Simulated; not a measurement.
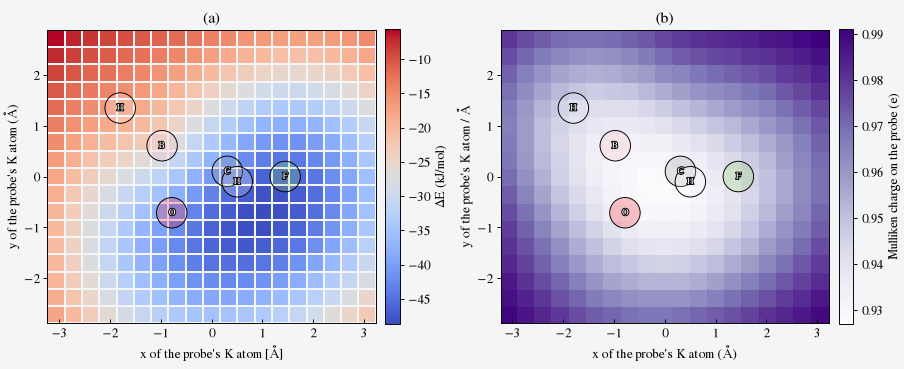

CH₂BFO (SMILES FC1BO1) with the probe K+. The probe is moved over a plane parallel to the molecule's main plane, 3.70 Å above it. The first coordinate is: x of the probe's K atom; the second: y of the probe's K atom. Nothing is relaxed (molecule and probe rigid). The grid has 19 × 17 points. Energies are in kJ/mol, from molecule and probe far apart, each relaxed in its own basis (no counterpoise correction). These are results of an electronic-structure code, RKS B3LYP-D4/def2-SVP, not measurements.

Panel (a) is the energy; panel (b) is the computed Mulliken charge on the probe, in e.

In the figure: one coloured cell a grid point, labelled circles for the molecule's atoms, projected on the plane.

How does the Mulliken charge on the probe vary over the map, and what is it at the lowest grid point?

Answer. Leaving out the highest fifth of the energies, it runs from 0.93 e at x of the probe's K atom = −0.34 Å, y of the probe's K atom = 0.00 Å [nearest 1 B at 3.65 Å and 1 O at 3.73 Å and 1 H at 3.68 Å] to 0.99 e at x of the probe's K atom = 3.06 Å, y of the probe's K atom = −2.72 Å. At the lowest grid point, x of the probe's K atom = 1.02 Å, y of the probe's K atom = −0.68 Å [nearest 1 F at 3.55 Å], it is 0.94 e.

The run behind this (7 atoms in its input) needed 37 min (wall time) on one thread of Arm Neoverse N1. Launch command: `dft run input.yaml --threads 1 --pin off --max-ram 2560MiB --backend cpu --events-out ev --progress --plain --runs-dir out`. The host was shared with other jobs. The program was a development build.
